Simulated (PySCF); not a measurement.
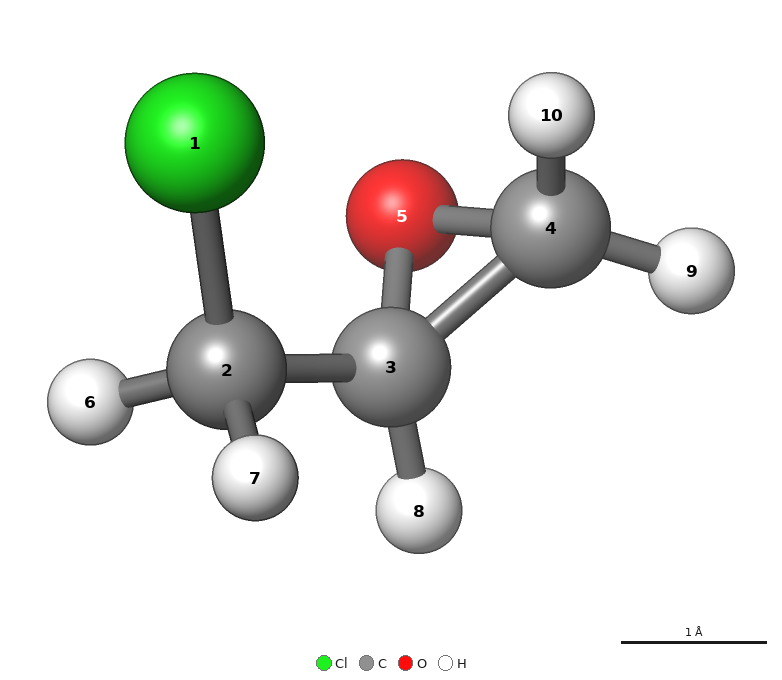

Atoms carry their numbers in the input. Geometry: an end point of a reaction path computed with GFN2-xTB.

Give these bond angles: Cl1–C2–C3, Cl1–C2–H6, Cl1–C2–H7, C2–C3–H8, C3–C2–H6, C3–C2–H7, C3–C4–O5, C3–C4–H9, C3–O5–C4, C4–C3–H8, O5–C3–H8, O5–C4–H10.

```csv
angle,degrees
Cl1–C2–C3,112.9
Cl1–C2–H6,106.8
Cl1–C2–H7,107.3
C2–C3–H8,112.1
C3–C2–H6,109.9
C3–C2–H7,109.8
C3–C4–O5,58.1
C3–C4–H9,119.3
C3–O5–C4,63.2
C4–C3–H8,118.0
O5–C3–H8,114.8
O5–C4–H10,115.8
```

Cost: the PBE0/pcSseg-1 NMR shielding run behind this (10 atoms in its input) took 8.2 s of wall time on one thread of Intel Xeon Platinum 8259CL, with a peak memory of 0.56 GiB. The host was shared with other jobs, which can slow a run.
